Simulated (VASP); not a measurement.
**HfW9: core-level shifts**

Aim: how the core levels of HfW9 differ from atom to atom, with and without the screening of the hole.

Calculated with VASP 6.6.1; PBEsol; plane waves and PAW (Hf_sv_GW, W), in the first sound run; inputs show where later runs differ.

**1. The structure**

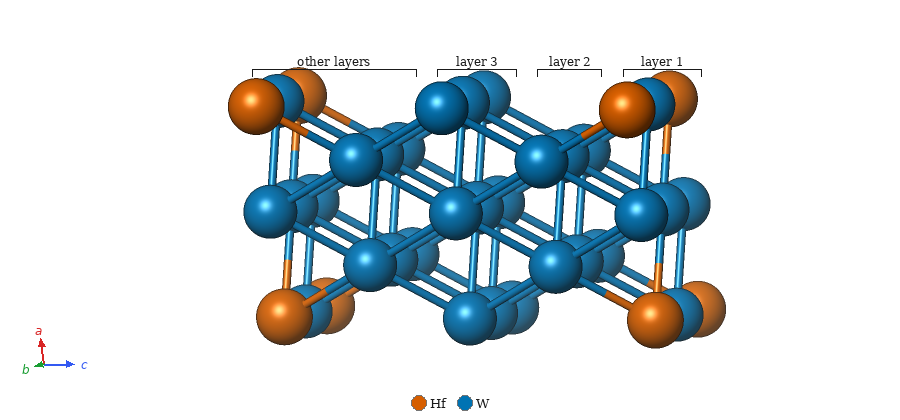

The cell as given, from the side, with the c axis across the page (hafnium orange, tungsten blue). Some periodic images of atoms are drawn too.

The cell holds 20 atoms: 2 Hf and 18 W. Its edges and angles: a = 6.340 Å, b = 5.491 Å, c = 22.966 Å, α = 90.0°, β = 90.0°, γ = 54.7°. It derives from W. Hf replaces host atoms (quarter in the top layer, both faces). Regions: layer 1, 4 atoms (3 W and 1 Hf); layer 2, 4 atoms (4 W); layer 3, 4 atoms (4 W); other layers, 8 atoms (7 W and 1 Hf). Vacuum lies along c.

**2. Relaxation**

The free atoms are relaxed first inside the given cell, which is kept (ISIF = 0), since local probes depend on the positions.

Contents of INCAR:

```
SYSTEM = HfW9
PREC = Normal
ENCUT = 330
EDIFF = 1E-05
NELM = 100
ISMEAR = 0
SIGMA = 0.1
LREAL = Auto
ALGO = Fast
GGA = PS
NBANDS = 86
LASPH = .TRUE.
LWAVE = .FALSE.
LCHARG = .FALSE.
KPAR = 2
NCORE = 4
IBRION = 2
NSW = 50
ISIF = 0
EDIFFG = -0.05
```

Contents of POSCAR:

```
HfW9
1.0
    6.3400000000      0.0000000000      0.0000000000
    3.1700000000      4.4830569927      0.0000000000
    0.0000000000      0.0000000000     22.9661139854
Hf W
2 18
Selective dynamics
Direct
    0.0000000000      0.0000000000      0.6952031150  T T T
    0.0000000000      0.0000000000      0.3047968850  T T T
    0.5000000000      0.0000000000      0.6952031150  T T T
    0.0000000000      0.5000000000      0.6952031150  T T T
    0.5000000000      0.5000000000      0.6952031150  T T T
    0.7500000000      0.5000000000      0.5976015580  T T T
    0.2500000000      0.5000000000      0.5976015580  T T T
    0.7500000000      0.0000000000      0.5976015580  T T T
    0.2500000000      0.0000000000      0.5976015580  T T T
    0.0000000000      0.0000000000      0.5000000000  F F F
    0.5000000000      0.0000000000      0.5000000000  F F F
    0.0000000000      0.5000000000      0.5000000000  F F F
    0.5000000000      0.5000000000      0.5000000000  F F F
    0.7500000000      0.5000000000      0.4023984420  T T T
    0.2500000000      0.5000000000      0.4023984420  T T T
    0.7500000000      0.0000000000      0.4023984420  T T T
    0.2500000000      0.0000000000      0.4023984420  T T T
    0.5000000000      0.0000000000      0.3047968850  T T T
    0.0000000000      0.5000000000      0.3047968850  T T T
    0.5000000000      0.5000000000      0.3047968850  T T T
```

Contents of KPOINTS:

```
Automatic mesh
0
Gamma
4 4 1
0 0 0
```

Potentials, in the order of the species: Hf_sv_GW and W (PBE family, release 64).

Command:

```bash
$ mpirun -np 8 vasp_std
```

Log:

```text
[banner, memory and clock lines left out]
running    8 mpi-ranks, on    1 nodes
 distrk:  each k-point on    4 cores,    2 groups
 distr:  one band on    4 cores,    1 groups

 POSCAR found type information on POSCAR HfW
 POSCAR found :  2 types and      20 ions
|                                                                             |
|               ----> ADVICE to this user running VASP <----                  |
|                                                                             |
|     You enforced a specific xc type in the INCAR file but a different       |
|     [... a line on the potential file left out ...]
|     I HOPE YOU KNOW WHAT YOU ARE DOING!                                     |
|                                                                             |

 LDA part: xc-table for (Slater+PW92), standard interpolation
 POSCAR, INCAR and KPOINTS ok, starting setup
 FFT: planning ... GRIDC
 FFT: planning ... GRID_SOFT
 FFT: planning ... GRID
 WAVECAR not read
 entering main loop
       N       E                     dE             d eps       ncg     rms          rms(c)
DAV:   1     0.663647712960E+03    0.66365E+03   -0.44729E+04  1300   0.899E+02
DAV:   2    -0.187778082453E+03   -0.85143E+03   -0.81582E+03  1530   0.272E+02
DAV:   3    -0.275221519241E+03   -0.87443E+02   -0.84061E+02  1560   0.830E+01
DAV:   4    -0.280809668929E+03   -0.55881E+01   -0.54968E+01  1920   0.182E+01
DAV:   5    -0.280982577360E+03   -0.17291E+00   -0.17138E+00  1784   0.332E+00    0.237E+02
RMM:   6    -0.270102478842E+03    0.10880E+02   -0.21041E+01  1260   0.113E+01    0.150E+02
RMM:   7    -0.345225087540E+03   -0.75123E+02   -0.24553E+02  1800   0.267E+01    0.443E+01
RMM:   8    -0.281351932762E+03    0.63873E+02   -0.19817E+02  2009   0.273E+01    0.193E+01
RMM:   9    -0.265785157268E+03    0.15567E+02   -0.16916E+01  1291   0.114E+01    0.166E+01
RMM:  10    -0.264784045834E+03    0.10011E+01   -0.38218E+00  1385   0.532E+00    0.113E+01
RMM:  11    -0.264774988924E+03    0.90569E-02   -0.13711E+00  1655   0.206E+00    0.940E+00
RMM:  12    -0.264718103044E+03    0.56886E-01   -0.34735E-01  1666   0.124E+00    0.214E+00
RMM:  13    -0.264691199112E+03    0.26904E-01   -0.25439E-01  1768   0.930E-01    0.354E+00
RMM:  14    -0.264696681052E+03   -0.54819E-02   -0.47003E-02  1737   0.443E-01    0.910E-01
RMM:  15    -0.264691614706E+03    0.50663E-02   -0.45936E-02  1593   0.390E-01    0.115E+00
RMM:  16    -0.264692174234E+03   -0.55953E-03   -0.15005E-02  1761   0.219E-01    0.101E+00
RMM:  17    -0.264692161835E+03    0.12399E-04   -0.36432E-03  1594   0.112E-01    0.562E-01
RMM:  18    -0.264692346714E+03   -0.18488E-03   -0.16534E-03  1809   0.621E-02    0.389E-01
RMM:  19    -0.264692655964E+03   -0.30925E-03   -0.91129E-04  1659   0.460E-02    0.102E-01
RMM:  20    -0.264692846377E+03   -0.19041E-03   -0.50236E-04  1524   0.351E-02    0.842E-02
RMM:  21    -0.264693156664E+03   -0.31029E-03   -0.25844E-04  1316   0.259E-02    0.685E-02
RMM:  22    -0.264693391613E+03   -0.23495E-03   -0.16313E-04  1119   0.185E-02    0.737E-02
RMM:  23    -0.264693520993E+03   -0.12938E-03   -0.78277E-05   926   0.120E-02    0.857E-02
RMM:  24    -0.264693601573E+03   -0.80580E-04   -0.47072E-05   883   0.109E-02    0.311E-02
RMM:  25    -0.264693650418E+03   -0.48845E-04   -0.30005E-05   829   0.843E-03    0.229E-02
RMM:  26    -0.264693675330E+03   -0.24912E-04   -0.12960E-05   723   0.579E-03    0.153E-02
RMM:  27    -0.264693694935E+03   -0.19605E-04   -0.97896E-06   731   0.530E-03    0.138E-02
RMM:  28    -0.264693698803E+03   -0.38675E-05   -0.48691E-06   587   0.375E-03
   1 F= -.26469370E+03 E0= -.26464880E+03  d E =-.264694E+03
 curvature:   0.00 expect dE= 0.000E+00 dE for cont linesearch  0.000E+00
 trial: gam= 0.00000 g(F)=  0.800E+00 g(S)=  0.000E+00 ort = 0.000E+00 (trialstep = 0.100E+01)
 search vector abs. value=  0.800E+00
 bond charge predicted
       N       E                     dE             d eps       ncg     rms          rms(c)
DAV:   1    -0.264627983952E+03    0.65711E-01   -0.18447E+02  1204   0.390E+01    0.200E+01
RMM:   2    -0.265159124012E+03   -0.53114E+00   -0.62955E+00  1507   0.730E+00    0.432E+00
RMM:   3    -0.265278203031E+03   -0.11908E+00   -0.14178E+00  1811   0.282E+00    0.544E+00
RMM:   4    -0.265298416517E+03   -0.20213E-01   -0.40179E-01  1601   0.127E+00    0.486E+00
RMM:   5    -0.265266079023E+03    0.32337E-01   -0.12931E-01  1441   0.854E-01    0.492E+00
RMM:   6    -0.265262719240E+03    0.33598E-02   -0.41569E-02  1775   0.449E-01    0.428E+00
RMM:   7    -0.265263691951E+03   -0.97271E-03   -0.13446E-02  1656   0.216E-01    0.318E+00
RMM:   8    -0.265263331329E+03    0.36062E-03   -0.27679E-02  1562   0.406E-01    0.342E+00
RMM:   9    -0.265262346516E+03    0.98481E-03   -0.91462E-03  1526   0.247E-01    0.283E+00
RMM:  10    -0.265261846826E+03    0.49969E-03   -0.24083E-03  1621   0.113E-01    0.134E+00
RMM:  11    -0.265261532566E+03    0.31426E-03   -0.23117E-03  1782   0.102E-01    0.174E-01
RMM:  12    -0.265261744106E+03   -0.21154E-03   -0.16146E-03  1801   0.790E-02    0.601E-01
RMM:  13    -0.265261603472E+03    0.14063E-03   -0.28789E-04  1406   0.427E-02    0.288E-01
RMM:  14    -0.265261584290E+03    0.19182E-04   -0.22599E-04  1516   0.271E-02    0.347E-01
RMM:  15    -0.265261591996E+03   -0.77062E-05   -0.83376E-05  1040   0.169E-02
   2 F= -.26526159E+03 E0= -.26521325E+03  d E =-.567893E+00
[... from here on, the cycles between the ionic steps are left out ...]
   3 F= -.26540716E+03 E0= -.26537094E+03  d E =-.713464E+00
   4 F= -.26541334E+03 E0= -.26537402E+03  d E =-.719637E+00
   5 F= -.26558872E+03 E0= -.26555815E+03  d E =-.175382E+00
   6 F= -.26559133E+03 E0= -.26556156E+03  d E =-.177994E+00
   7 F= -.26560701E+03 E0= -.26557601E+03  d E =-.156814E-01
   8 F= -.26560766E+03 E0= -.26557639E+03  d E =-.163303E-01
   9 F= -.26561485E+03 E0= -.26558380E+03  d E =-.718741E-02
  10 F= -.26561811E+03 E0= -.26558724E+03  d E =-.104473E-01
  11 F= -.26561834E+03 E0= -.26558746E+03  d E =-.106784E-01
 curvature:  -1.89 expect dE=-0.504E-02 dE for cont linesearch -0.241E-04
 trial: gam= 0.30095 g(F)=  0.266E-02 g(S)=  0.000E+00 ort = 0.352E-03 (trialstep = 0.157E+01)
 search vector abs. value=  0.375E-02
 bond charge predicted
       N       E                     dE             d eps       ncg     rms          rms(c)
DAV:   1    -0.265613615192E+03    0.47213E-02   -0.21908E+00  1204   0.426E+00    0.650E-01
RMM:   2    -0.265619558464E+03   -0.59433E-02   -0.65469E-02  1474   0.745E-01    0.322E-01
RMM:   3    -0.265620708961E+03   -0.11505E-02   -0.15480E-02  1786   0.288E-01    0.312E-01
RMM:   4    -0.265620707349E+03    0.16123E-05   -0.27669E-03  1601   0.112E-01    0.311E-01
RMM:   5    -0.265620491403E+03    0.21595E-03   -0.60720E-04  1526   0.580E-02    0.293E-01
RMM:   6    -0.265620516451E+03   -0.25049E-04   -0.25372E-04  1491   0.256E-02    0.348E-01
RMM:   7    -0.265620490905E+03    0.25546E-04   -0.62986E-04  1593   0.664E-02    0.957E-02
RMM:   8    -0.265620450185E+03    0.40720E-04   -0.83704E-05  1253   0.297E-02    0.115E-01
RMM:   9    -0.265620434897E+03    0.15288E-04   -0.36843E-05   920   0.168E-02    0.112E-01
RMM:  10    -0.265620435204E+03   -0.30658E-06   -0.13938E-05   765   0.102E-02
  12 F= -.26562044E+03 E0= -.26558919E+03  d E =-.209704E-02
 trial-energy change:   -0.002097  1 .order   -0.002068   -0.004347    0.000211
 step:   1.4991(harm=  1.4991)  dis= 0.00879  next Energy=  -265.620411 (dE=-0.207E-02)
 reached required accuracy - stopping structural energy minimisation
```

Elapsed: 6.2 min, on 8 MPI ranks of AMD EPYC 7R43, shared host; peak memory 1.4 GiB.

Lines that name or quote the potential files are left out of all logs, and their timing lines are given in words.

OUTCAR, selected parts (step 2):

```text
ion  position               nearest neighbor table
   1  0.000  0.000  0.695-   8 2.75   9 2.75   4 2.75   4 2.75   5 2.75   5 2.75   7 3.17   6 3.17
                             3 3.17   3 3.17
   2  0.000  0.000  0.305-  16 2.75  17 2.75  19 2.75  19 2.75  20 2.75  20 2.75  15 3.17  14 3.17
                            18 3.17  18 3.17
   3  0.500  0.000  0.695-   8 2.75   9 2.75   5 2.75   4 2.75   5 2.75   4 2.75   6 3.17   7 3.17
                             1 3.17   1 3.17
   4  0.000  0.500  0.695-   6 2.75   7 2.75   1 2.75   1 2.75   3 2.75   3 2.75   9 3.17   8 3.17
                             5 3.17   5 3.17
   5  0.500  0.500  0.695-   6 2.75   7 2.75   3 2.75   1 2.75   3 2.75   1 2.75   8 3.17   9 3.17
                             4 3.17   4 3.17
   6  0.750  0.500  0.598-   4 2.75   5 2.75   8 2.75   8 2.75   9 2.75   9 2.75  13 2.75  12 2.75
                             1 3.17   3 3.17   7 3.17   7 3.17  11 3.17  10 3.17
   7  0.250  0.500  0.598-   4 2.75   5 2.75   9 2.75   8 2.75   9 2.75   8 2.75  13 2.75  12 2.75
                             3 3.17   1 3.17   6 3.17   6 3.17  10 3.17  11 3.17
   8  0.750  0.000  0.598-   1 2.75   3 2.75   6 2.75   6 2.75   7 2.75   7 2.75  11 2.75  10 2.75
                             4 3.17   5 3.17   9 3.17   9 3.17  13 3.17  12 3.17
   9  0.250  0.000  0.598-   1 2.75   3 2.75   7 2.75   6 2.75   7 2.75   6 2.75  11 2.75  10 2.75
                             5 3.17   4 3.17   8 3.17   8 3.17  12 3.17  13 3.17
  10  0.000  0.000  0.500-  12 2.75  12 2.75  13 2.75  13 2.75  17 2.75   9 2.75   8 2.75  16 2.75
                            11 3.17  11 3.17  14 3.17  15 3.17   7 3.17   6 3.17
  11  0.500  0.000  0.500-  13 2.75  12 2.75  13 2.75  12 2.75  17 2.75   9 2.75   8 2.75  16 2.75
                            10 3.17  10 3.17  15 3.17  14 3.17   6 3.17   7 3.17
  12  0.000  0.500  0.500-  10 2.75  10 2.75  11 2.75  11 2.75  15 2.75   7 2.75   6 2.75  14 2.75
                            13 3.17  13 3.17  16 3.17  17 3.17   9 3.17   8 3.17
  13  0.500  0.500  0.500-  11 2.75  10 2.75  11 2.75  10 2.75  15 2.75   7 2.75   6 2.75  14 2.75
                            12 3.17  12 3.17  17 3.17  16 3.17   8 3.17   9 3.17
  14  0.750  0.500  0.402-  19 2.75  20 2.75  16 2.75  16 2.75  17 2.75  17 2.75  12 2.75  13 2.75
                             2 3.17  18 3.17  15 3.17  15 3.17  11 3.17  10 3.17
  15  0.250  0.500  0.402-  19 2.75  20 2.75  17 2.75  16 2.75  17 2.75  16 2.75  12 2.75  13 2.75
                            18 3.17   2 3.17  14 3.17  14 3.17  11 3.17  10 3.17
  16  0.750  0.000  0.402-   2 2.75  18 2.75  14 2.75  14 2.75  15 2.75  15 2.75  11 2.75  10 2.75
                            19 3.17  20 3.17  17 3.17  17 3.17  12 3.17  13 3.17
  17  0.250  0.000  0.402-   2 2.75  18 2.75  15 2.75  14 2.75  15 2.75  14 2.75  11 2.75  10 2.75
                            20 3.17  19 3.17  16 3.17  16 3.17  13 3.17  12 3.17
  18  0.500  0.000  0.305-  16 2.75  17 2.75  20 2.75  19 2.75  20 2.75  19 2.75  14 3.17  15 3.17
                             2 3.17   2 3.17
  19  0.000  0.500  0.305-  14 2.75  15 2.75   2 2.75   2 2.75  18 2.75  18 2.75  16 3.17  17 3.17
                            20 3.17  20 3.17
  20  0.500  0.500  0.305-  14 2.75  15 2.75  18 2.75   2 2.75  18 2.75   2 2.75  17 3.17  16 3.17
                            19 3.17  19 3.17

  LATTYP: Found a base centered orthorhombic cell.
 ALAT       =     6.3400000000
 B/A-ratio  =     1.4142135624
 C/A-ratio  =     3.6224154551

 Subroutine GETGRP returns: Found  8 space group operations
 (whereof  8 operations were pure point group operations)

The static configuration has the point symmetry D_2h.

 Found      7 irreducible k-points:

   k-points           NKPTS =      7   k-points in BZ     NKDIM =      7   number of bands    NBANDS=     86

   dimension x,y,z NGX =    28 NGY =   24 NGZ =  108
   dimension x,y,z NGXF=    56 NGYF=   48 NGZF=  216

   ENCUT  =  330.0 eV  24.25 Ry    4.92 a.u.   9.39  8.13 34.02*2*pi/ulx,y,z

   NELECT =     132.0000    total number of electrons

 k-points in reciprocal lattice and weights: Automatic mesh
   0.00000000  0.00000000  0.00000000       0.062
   0.25000000  0.00000000  0.00000000       0.250
   0.50000000  0.00000000  0.00000000       0.125
   0.00000000  0.25000000  0.00000000       0.125
   0.50000000  0.25000000  0.00000000       0.125
  -0.25000000  0.25000000  0.00000000       0.250
   0.00000000  0.50000000  0.00000000       0.062

 average (electrostatic) potential at core
       1 -89.3466       2 -89.3466       3 -43.4224       4 -43.2407       5 -43.2407
       6 -43.5144       7 -43.5144       8 -43.5470       9 -43.5470      10 -43.5359
      11 -43.5145      12 -43.5732      13 -43.5732      14 -43.5144      15 -43.5144
      16 -43.5470      17 -43.5470      18 -43.4224      19 -43.2407      20 -43.2407

 E-fermi :   1.6545

 k-point     1 :       0.0000    0.0000    0.0000
  band No.  band energies     occupation
    ...
     57       0.8808      2.00000
     58       0.9488      2.00000
     59       1.1179      2.00000
     60       1.4777      1.98762
     61       1.5652      1.79322
     62       1.7192      0.36032
     63       2.0178      0.00000
     64       2.3965      0.00000
     65       2.4129      0.00000
     66       2.4438      0.00000
    ...

 k-point     2 :       0.2500    0.0000    0.0000
  band No.  band energies     occupation
    ...
     61       1.3143      2.00000
     62       1.3638      1.99996
     63       1.4809      1.98593
     64       1.5935      1.61220
     65       1.6831      0.68643
     66       1.7872      0.06056
     67       1.8267      0.01491
     68       2.1454      0.00000
     69       2.4120      0.00000
     70       2.4693      0.00000
    ...

 k-point     3 :       0.5000    0.0000    0.0000
  band No.  band energies     occupation
    ...
     64       1.1846      2.00000
     65       1.1969      2.00000
     66       1.2224      2.00000
     67       1.3547      1.99998
     68       1.3776      1.99991
     69       1.8727      0.00203
     70       2.1726      0.00000
     71       2.3667      0.00000
     72       2.4077      0.00000
     73       2.7348      0.00000
    ...

  energy-cutoff  :      330.00
  volume of cell :      652.76
      direct lattice vectors                 reciprocal lattice vectors
     6.340000000  0.000000000  0.000000000     0.157728707 -0.111531038  0.000000000
     3.170000000  4.483056993  0.000000000     0.000000000  0.223062076  0.000000000
     0.000000000  0.000000000 22.966113985     0.000000000  0.000000000  0.043542412

 POSITION                                       TOTAL-FORCE (eV/Angst)
 -----------------------------------------------------------------------------------
      0.00000      0.00000     16.13203         0.000000     -0.000000      0.002619
      0.00000      0.00000      6.83408         0.000000     -0.000000     -0.002619
      3.17000      0.00000     15.78735         0.000000     -0.000000     -0.035754
      1.58500      2.24153     15.80346         0.000000     -0.000000      0.008940
      4.75500      2.24153     15.80346         0.000000      0.000000      0.008940
      6.34000      2.20192     13.70981        -0.000000      0.022712      0.002333
      3.17000      2.28114     13.70981         0.000000     -0.022712      0.002333
      4.74803      0.00000     13.67330        -0.026235     -0.000000     -0.010953
      1.59197      0.00000     13.67330         0.026235      0.000000     -0.010953
      0.00000      0.00000     11.48306         0.000000     -0.000000     -0.000000
      3.17000      0.00000     11.48306         0.000000     -0.000000     -0.000000
      1.58500      2.24153     11.48306         0.000000     -0.000000     -0.000000
      4.75500      2.24153     11.48306         0.000000     -0.000000     -0.000000
      6.34000      2.20192      9.25630        -0.000000      0.022712     -0.002333
      3.17000      2.28114      9.25630         0.000000     -0.022712     -0.002333
      4.74803      0.00000      9.29282        -0.026235     -0.000000      0.010953
      1.59197      0.00000      9.29282         0.026235      0.000000      0.010953
      3.17000      0.00000      7.17877         0.000000     -0.000000      0.035754
      1.58500      2.24153      7.16266         0.000000      0.000000     -0.008940
      4.75500      2.24153      7.16266         0.000000     -0.000000     -0.008940
 -----------------------------------------------------------------------------------
    total drift:                                0.000000     -0.000000     -0.000000

  FREE ENERGIE OF THE ION-ELECTRON SYSTEM (eV)
  ---------------------------------------------------
  free  energy   TOTEN  =      -265.6204352037 eV

  energy  without entropy=     -265.5579415794  energy(sigma->0) =     -265.58918839

 reached required accuracy - stopping structural energy minimisation

[... 3 further parts left out ...]
```

CONTCAR:

```
HfW9
   1.00000000000000
     6.3399999999999999    0.0000000000000000    0.0000000000000000
     3.1699999999999999    4.4830569926999999    0.0000000000000000
     0.0000000000000000    0.0000000000000000   22.9661139853999998
  Hf              W
     2    18
Selective dynamics
Direct
     0.0000000000000000    0.0000000000000000    0.7024276770299014   T   T   T
     0.0000000000000000    0.0000000000000000    0.2975723229700987   T   T   T
     0.5000000000000000    0.0000000000000000    0.6874191749921194   T   T   T
     0.0000000000000000    0.5000000000000000    0.6881205560057351   T   T   T
     0.5000000000000000    0.5000000000000000    0.6881205560057351   T   T   T
     0.7544174564477840    0.4911650871044322    0.5969582290089156   T   T   T
     0.2455825435522161    0.5088349128955677    0.5969582290089156   T   T   T
     0.7489008457198884    0.0000000000000000    0.5953683831551146   T   T   T
     0.2510991542801117    0.0000000000000000    0.5953683831551146   T   T   T
     0.0000000000000000    0.0000000000000000    0.5000000000000000   F   F   F
     0.5000000000000000    0.0000000000000000    0.5000000000000000   F   F   F
     0.0000000000000000    0.5000000000000000    0.5000000000000000   F   F   F
     0.5000000000000000    0.5000000000000000    0.5000000000000000   F   F   F
     0.7544174564477840    0.4911650871044322    0.4030417709910845   T   T   T
     0.2455825435522161    0.5088349128955677    0.4030417709910845   T   T   T
     0.7489008457198884    0.0000000000000000    0.4046316168448854   T   T   T
     0.2510991542801117    0.0000000000000000    0.4046316168448854   T   T   T
     0.5000000000000000    0.0000000000000000    0.3125808250078806   T   T   T
     0.0000000000000000    0.5000000000000000    0.3118794439942651   T   T   T
     0.5000000000000000    0.5000000000000000    0.3118794439942651   T   T   T
```

The PAW data sets were made with PBE, which is usual practice but a small mismatch for other functionals. The data set W keeps the semicore shell frozen, which is cheaper and a little less accurate. The run keeps the 8 symmetry operations of its start, so it cannot find a distortion of lower symmetry.

(Part 1 of 4 ends here.)

[Lines on the potential files, build, host, timing and source positions are cut from VASP's logs without a mark.]

[Logs are printed without paths, hosts, clocks, repeated set-up lines and the standing remarks that a program may print on its own settings, such as how far it seeks lower states.]

[Hosts, paths, dates, database ids (printed as entryN), source tags and the programs' standing remarks are cut or masked in the printed files.]
